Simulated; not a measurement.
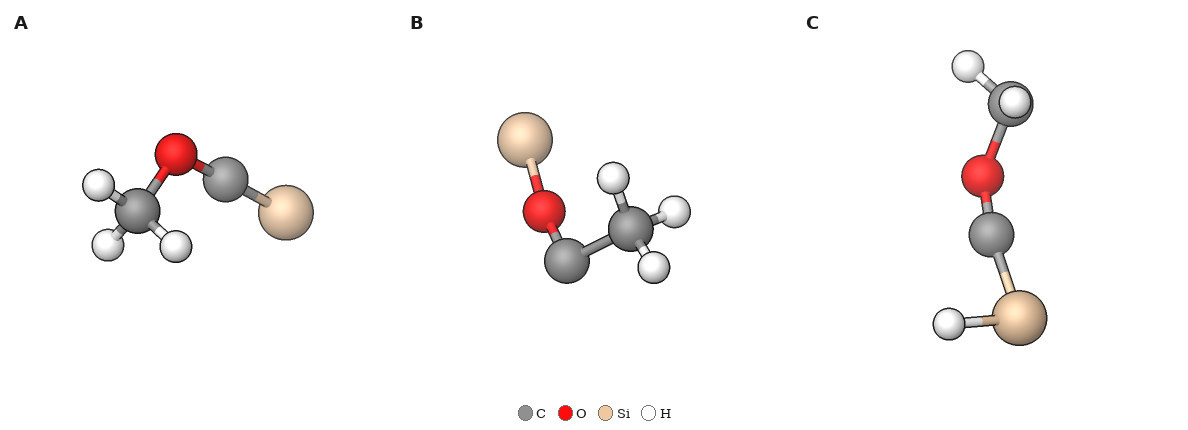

3 stationary structures of one formula. Charge −1, singlet. Geometries: PBE0-D4/def2-TZVPD. Electronic energies: B3LYP-D4/def2-TZVPPD, without zero-point energy. No frequency run is at hand to confirm each as a minimum. Each is one conformer, not always the lowest.

> Which structure is the most stable?

A is lowest (Cs); B lies 15.7 kcal/mol above it (Cs), C lies 37.5 kcal/mol above it (C1).

Time and hardware: 3 timed runs behind this (B3LYP-D4/def2-TZVPPD; inputs of 7 atoms) took 4.1 to 6 s of wall time each, on 2 threads of Arm Neoverse V1. The hosts were shared, and the program was a development build.
